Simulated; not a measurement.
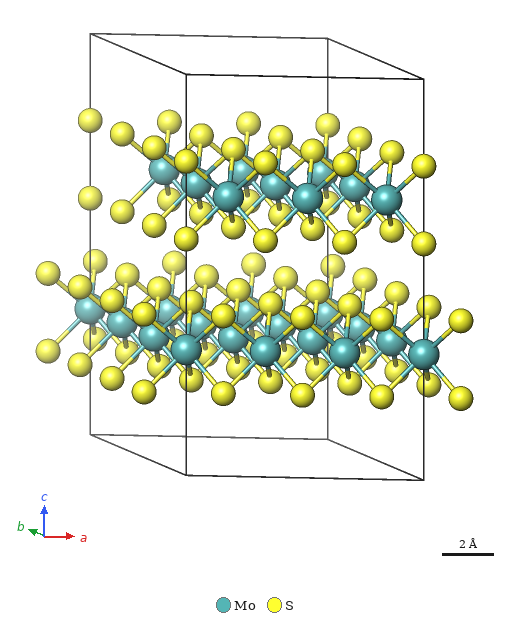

The input geometry (ball-and-stick view of the 3 × 3 repeat of the cell, with the vacuum cut short, seen slightly off an axis; bonded neighbours outside the cell are drawn too). An atom can appear more than once, as a periodic image. Near neighbours in the periodic cell (some may lie outside the picture): Mo has 6 S at 2.40 Å; S has 3 Mo at 2.40 Å.

# Single-point calculation of MoS₂

- system: MoS₂ (slab, 6 atoms in the cell)
- method: DFT, r2SCAN, dispersion d3bj, plane waves, PAW, Ueff = 2 eV on Mo d, no spin polarisation

Figures and captions count atoms from 1; the log counts them from 0 in places.

### Input file
```yaml
crystal:
  lattice:
    - [3.1538117967, 0.0, 0.0]
    - [-1.5769058984, 2.7312811347, 0.0]
    - [0.0, 0.0, 45.141536896]
  atoms:
    - { symbol: Mo, position: [0.0, 0.0, 0.4333042706] }
    - { symbol: S, position: [0.3333333333, 0.6666666667, 0.4679632202] }
    - { symbol: S, position: [0.3333333333, 0.6666666667, 0.3986035185] }
    - { symbol: Mo, position: [0.6666666667, 0.3333333333, 0.5666806999] }
    - { symbol: S, position: [0.0, 0.0, 0.6014004401] }
    - { symbol: S, position: [0.0, 0.0, 0.5320478508] }
  periodic: [true, true, false]
kpoints:
  mp_grid: { grid: [12, 12, 1] }
hamiltonian:
  xc: r2scan
  dispersion: d3bj
  hubbard: { sites: [{ species: Mo, l: d, u_eff: 2.0 }], double_counting: fll }
scf:
  occupations: { method: gaussian, width: 0.02 }
output:
  forces: true
  eigenvalues: true
  stress: true
```

Launch command:
```bash
dft run input.yaml --threads 2 --pin off --max-ram 5120MiB --backend cpu --events-out ev --progress --plain --runs-dir out
```

### The program's output
```
Warning: the engine holds no damping parameters fitted to this dispersion correction and functional, so the run takes those fitted to r2scan beside the three-body term, which d3bj leaves out (hamiltonian.dispersion, under Limitations)
Mo: projections on atomic orbitals take those of the free atom [Ar 3d10] 4s2 4p6 4d5 5s1, of charge +0.00 (hamiltonian.pseudopotentials.projection_atoms); the dataset's partial waves leave at most 6.0e-6 of an orbital's norm unspanned inside its sphere
S: projections on atomic orbitals take those of the free atom [Ne] 3s2 3p4, of charge +0.00 (hamiltonian.pseudopotentials.projection_atoms); the dataset's partial waves leave at most 1.6e-7 of an orbital's norm unspanned inside its sphere
Engine: dft, aarch64-unknown-linux-gnu
Pseudopotentials: kind: paw
Pseudopotential: Mo, paw, valence charge 14, recommended cutoff 500 eV (meta_gga), Mo.paw
Pseudopotential: S, paw, valence charge 6, recommended cutoff 500 eV (meta_gga), S.paw
Functional definition: r2SCAN
  parameter k0 = 0.174
  parameter k1 = 0.065
  parameter a1 = 4.9479
  exchange = r2scan_x(k0 = k0, k1 = k1, a1 = a1)
  correlation = r2scan_c
Crystal: 6 atoms, lattice volume = 388.847 Å³
Basis set: ecut = 500 eV, 9813 PW (Γ), exchange–correlation on 96×96×1440 points (64 copies of the dense FFT grid, shifted against one another)
Bands: 32, of which v1, the nominal top of the filled ones, is band 26 counted from 1 (25 counted from 0)
Symmetry: 6 space group operations
Space group: P3m1 (ITA 156), of the structure as read, at distance tolerance 7.3e-5 Å
k-points: 19 of 144 (time reversal used)
Non-local potential: Mo, projectors of the file, l = 0: 3, l = 1: 2, l = 2: 2, l = 3: 1
Non-local potential: S, projectors of the file, l = 0: 2, l = 1: 2, l = 2: 2
PAW form: soft (Blöchl's): semilocal exchange-correlation on the pseudo side does not see the compensation charge
PAW frozen core: Mo, regenerated for the run's functional (the file was generated under x = pbe(κ = 0.804, μ = 0.2195149727645171), c = pbe(β = 0.06672455060314922))
PAW frozen core: S, regenerated for the run's functional (the file was generated under x = pbe(κ = 0.804, μ = 0.2195149727645171), c = pbe(β = 0.06672455060314922))
PAW one-centre angular grid: Mo, 590 points (default); XC on 160 Gauss nodes
PAW one-centre angular grid: S, 302 points (default); XC on 160 Gauss nodes
Initial density: superposition of atomic densities (neutral atoms: chi_scale 0, normalization atom)
Initial wavefunctions: pseudopotential atomic-orbital guess
Functional: x = r2scan, c = r2scan; τ floored in thin density (d = 2e-4 eV/Å³)
SCF iter   1: F=—  HF=-13562.689485 eV  |F-HF|=—  |Δ(HF+E_count)|=         —  Δρ=4.66e-2  dr2=1.31e1  dr2_τ=6.84e-1  ethr=3.10e-3  ⟨swp⟩=17.1  Hψ=5087  notcnv=0
preconditioner: auto → Resta (q_TF=auto, 1.951 Å⁻¹)  ε∞=2.5  [insulator: Δε(μ)=1.266 eV  Ē_g=9.084 eV  σ=0.020 eV  W_gap=1.00  n_scr=28 (ndim 8)  ℏωp=11.3 eV  f_vac=0.711  D(μ)=0.00/eV (n_scr^D=0)  ε∞_Penn≈2.5  vacuum switching on, ρ_ref=6.0e-3 e/Å³]
SCF iter   2: F=—  HF=-13561.314931 eV  |F-HF|=—  |Δ(HF+E_count)|=    1.37e0  Δρ=2.71e-2  dr2=8.47e0  dr2_τ=1.37e0  ethr=3.10e-3  ⟨swp⟩=4.7  Hψ=1877  notcnv=0  defer=33
SCF iter   3: F=—  HF=-13560.261455 eV  |F-HF|=—  |Δ(HF+E_count)|=    1.05e0  Δρ=1.17e-2  dr2=4.35e-1  dr2_τ=1.52e-2  ethr=3.10e-3  ⟨swp⟩=4.8  Hψ=1734  notcnv=0  defer=30
SCF iter   4: F=—  HF=-13560.259860 eV  |F-HF|=—  |Δ(HF+E_count)|=   1.59e-3  Δρ=2.99e-3  dr2=4.53e-2  dr2_τ=3.00e-3  ethr=8.37e-4  ⟨swp⟩=3.8  Hψ=1421  notcnv=0  defer=31
SCF iter   5: F=—  HF=-13560.265262 eV  |F-HF|=—  |Δ(HF+E_count)|=   5.40e-3  Δρ=1.05e-3  dr2=3.13e-2  dr2_τ=4.42e-4  ethr=8.72e-5  ⟨swp⟩=5.0  Hψ=1426  notcnv=0  defer=31
SCF iter   6: F=—  HF=-13560.262784 eV  |F-HF|=—  |Δ(HF+E_count)|=   2.48e-3  Δρ=4.63e-4  dr2=1.54e-3  dr2_τ=6.41e-5  ethr=6.02e-5  ⟨swp⟩=5.1  Hψ=1230  notcnv=0  defer=33
SCF iter   7: F=—  HF=-13560.263115 eV  |F-HF|=—  |Δ(HF+E_count)|=   3.32e-4  Δρ=1.77e-4  dr2=3.23e-4  dr2_τ=2.03e-5  ethr=2.95e-6  ⟨swp⟩=3.4  Hψ=1408  notcnv=0  defer=31
SCF iter   8: F=—  HF=-13560.263185 eV  |F-HF|=—  |Δ(HF+E_count)|=   6.98e-5  Δρ=1.11e-4  dr2=2.13e-4  dr2_τ=8.42e-6  ethr=6.21e-7  ⟨swp⟩=2.9  Hψ=1086  notcnv=0  defer=30
SCF iter   9: F=—  HF=-13560.263195 eV  |F-HF|=—  |Δ(HF+E_count)|=   9.96e-6  Δρ=4.56e-5  dr2=2.36e-5  dr2_τ=1.12e-6  ethr=4.09e-7  ⟨swp⟩=2.8  Hψ=942  notcnv=0  defer=30
SCF iter  10: F=—  HF=-13560.263060 eV  |F-HF|=—  |Δ(HF+E_count)|=   1.35e-4  Δρ=2.24e-5  dr2=7.18e-6  dr2_τ=3.45e-7  ethr=4.54e-8  ⟨swp⟩=3.3  Hψ=1195  notcnv=0  defer=30
SCF iter  11: F=—  HF=-13560.263061 eV  |F-HF|=—  |Δ(HF+E_count)|=   1.52e-6  Δρ=9.64e-6  dr2=7.57e-7  dr2_τ=2.52e-8  ethr=1.38e-8  ⟨swp⟩=2.7  Hψ=979  notcnv=0  defer=30
SCF iter  12: F=—  HF=-13560.263063 eV  |F-HF|=—  |Δ(HF+E_count)|=   1.11e-6  Δρ=5.43e-6  dr2=3.07e-7  dr2_τ=2.11e-8  ethr=1.46e-9  ⟨swp⟩=3.4  Hψ=1276  notcnv=0  defer=30
SCF iter  13: F=-13560.263063 eV  HF=-13560.263063 eV  |F-HF|=1.79e-8  |Δ(HF+E_count)|=   5.66e-8  Δρ=1.82e-6  dr2=3.70e-8  dr2_τ=1.19e-9  ethr=1.92e-10  ⟨swp⟩=17.4  Hψ=4233  notcnv=0
SCF 1 converged in 13 iterations: F = -13560.263063 eV  dr2 = 3.70e-8
  greatest PAW one-centre occupation: 0.996 electrons in one spin orbital (limit 2), on the Mo atom at site 0 (counted from 0), in its partial waves of l = 0
```

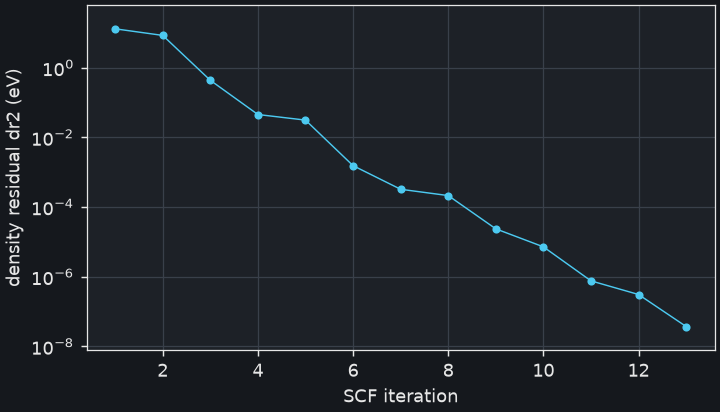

Convergence of the self-consistent field: density residual dr2 against the SCF iteration. The residual falls at every step.

```
SCF converged after 13 iterations
Free energy (F): -13560.263063 eV
Harris-Foulkes:  -13560.263063 eV  (|F-HF|=1.79e-8)
Internal energy: -13560.263063 eV  (E = F + TS)
E sigma→0 (E₀):  -13560.263063 eV
Fermi energy:    -5.046008 eV
--- Per-component energies (eV) ---
  E_band       = -1195.200845
  E_kinetic    = 1310.843727
  E_local      = -218265.962498  (includes V_loc(G=0)·N_el)
  E_nonlocal   = 397.050912
  E_hartree    = 108256.389589
  E_xc         = -725.683308
  E_vxc        = -892.829846  (∫ρ·V_xc dr)
  E_hubbard    = 4.950052  (on-site DFT+U / exact-exchange correction)
  E_vhub       = -0.405318  (the Hubbard potential's part of the band-sum identity)
  E_paw        = -8871.750731  (= ΣΔE_a)
  E_vpaw       = -308.392848  (= ΣTr[D̂ρ^β])
  E_aug_tail   = 0.000017  (compensation charges beyond the density's cutoff)
  E_vtau       = 51.706689  (kinetic-family band-sum trace: ∫τ·v_τ [+ j·A + Jᵃ·Aᵃ] dr)
  E_ewald      = 104335.776150
  E_disp       = -0.995499  (pairwise vdW)
  E_core_change = -0.881474  (= ΣΔE_core)
  E_smearing   = -0.000000  (= −TS)
  E_closure    = -0.000000  (closes the sum)
  Σ components = -13560.263063   (vs F -13560.263063, Δ=0.00e0)
--- Forces (eV/Å), atoms counted from 1 ---
  atom   1  Mo    -0.00000000     0.00000000    -0.03353448
  atom   2  S     -0.00000000     0.00000000    -0.19718047
  atom   3  S      0.00000000     0.00000000     0.13508022
  atom   4  Mo    -0.00000000     0.00000000     0.03249153
  atom   5  S      0.00000000     0.00000000    -0.13415119
  atom   6  S      0.00000000     0.00000000     0.19730754
  max |Σ_I F_I| component: 1.31e-5 eV/Å
--- 2D stress c σ (N/m, compression-positive) ---
        1.748585      -0.000000       0.000000
       -0.000000       1.748585       0.000000
        0.000000       0.000000       0.000000
  P = ½ c Tr σ = 1.7486 N/m
--- Band table (eV; the first three rows and the last of 19) ---
  k-point 0: bands = ["-68.9607", "-68.8848", "-42.3695", "-42.2937", "-42.1330", "-42.1330", "-42.0573", "-42.0573", "-21.1257", "-20.9197", "-19.7767", "-19.4797", "-12.4866", "-11.8445", "-8.9439", "-8.9439", "-8.8689", "-8.8689", "-8.7011", "-7.6965", "-7.6965", "-7.6171", "-7.6171", "-7.5041", "-6.4996", "-5.6542", "-3.1550", "-3.1550", "-3.0654", "-3.0654", "-2.9554", "-2.9554"]
  k-point 1: bands = ["-68.9575", "-68.8816", "-42.3634", "-42.2876", "-42.1631", "-42.1398", "-42.0873", "-42.0640", "-21.0148", "-20.8095", "-19.7254", "-19.4370", "-12.3615", "-11.7205", "-9.1825", "-9.1069", "-8.9746", "-8.8293", "-8.7536", "-8.2484", "-7.8729", "-7.7913", "-7.5358", "-7.1335", "-6.5196", "-5.8106", "-3.2421", "-3.2353", "-3.1588", "-3.1416", "-3.1047", "-2.9924"]
  k-point 2: bands = ["-68.9489", "-68.8729", "-42.3468", "-42.2710", "-42.2444", "-42.1686", "-42.1582", "-42.0825", "-20.6987", "-20.4969", "-19.5800", "-19.3169", "-12.0422", "-11.4177", "-9.7339", "-9.6607", "-9.5024", "-8.9797", "-8.5124", "-8.4342", "-8.2849", "-8.2013", "-7.5345", "-7.0796", "-6.6760", "-6.3051", "-3.7749", "-3.4977", "-3.4279", "-3.2618", "-3.2448", "-3.0340"]
  k-point 18: bands = ["-68.9080", "-68.8321", "-42.4600", "-42.4106", "-42.3843", "-42.3348", "-42.2671", "-42.1913", "-18.7393", "-18.6766", "-18.6682", "-18.5963", "-11.8728", "-11.8061", "-11.1274", "-11.0219", "-10.4818", "-10.4718", "-9.9334", "-9.8850", "-9.2443", "-9.1794", "-8.5303", "-8.3629", "-6.2327", "-6.1450", "-4.4376", "-4.3664", "-2.9389", "-2.9266", "-2.3350", "-2.2594"]
  the weakly bound empty levels are not read free of the cell's end (hubbard_term)
Occupation matrices written to [file]
```

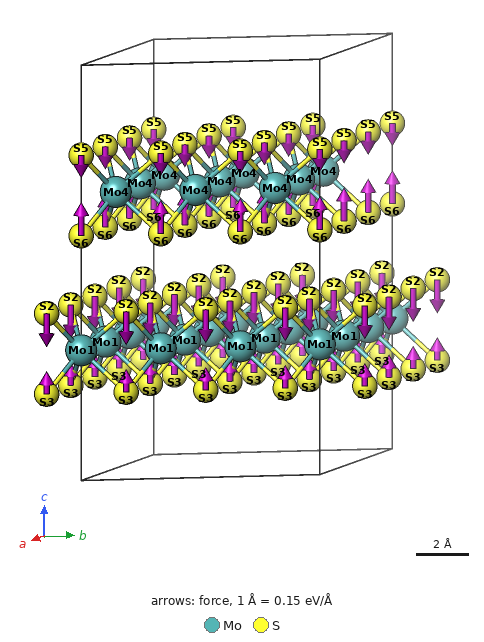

Forces on the atoms as pink arrows (ball-and-stick view of the 3 × 3 repeat of the cell, with the vacuum cut short, seen slightly off an axis; bonded neighbours outside the cell are drawn too; atoms are numbered from 1 in the order of the input). The largest act on S2, S6 (0.20 eV/Å); S3, S5 (0.14 eV/Å). The geometry is not a stationary point of this energy.

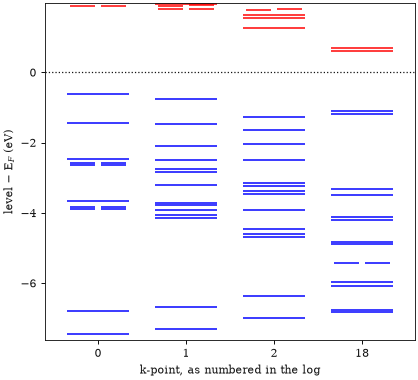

Kohn–Sham levels near the Fermi level (dotted) at the few k-points that the log prints; levels within 0.02 eV of each other stand side by side. Among these points the highest filled and lowest empty levels are 1.22 eV apart, which is the gap on the mesh.

### Key numbers

| quantity | value |
| --- | --- |
| outcome | converged |
| electrons treated | 52 |
| free energy | −13560.2631 eV |
| Fermi energy | −5.046 eV |
| gap on the k-point mesh | 1.22 eV |
| largest force (length of the vector) | 0.197 eV/Å |
| hardware | 2 threads of Arm Neoverse V2, 24 GiB of memory available, shared host |
| wall time | 32 s (CPU time 64 s) |
| peak memory | 1.6 GiB |

Settings chosen away from the usual ones: hamiltonian.xc set to r2scan (from pbe); hamiltonian.hubbard set to {"sites": [{"species": "Mo", "l": "d", "u_eff": 2.0}], "double_counting": "fll"}; basis.ecutwfc removed. Notes on the run: the dispersion correction has no parameters fitted for this combination and takes those fitted for r2SCAN with other terms.
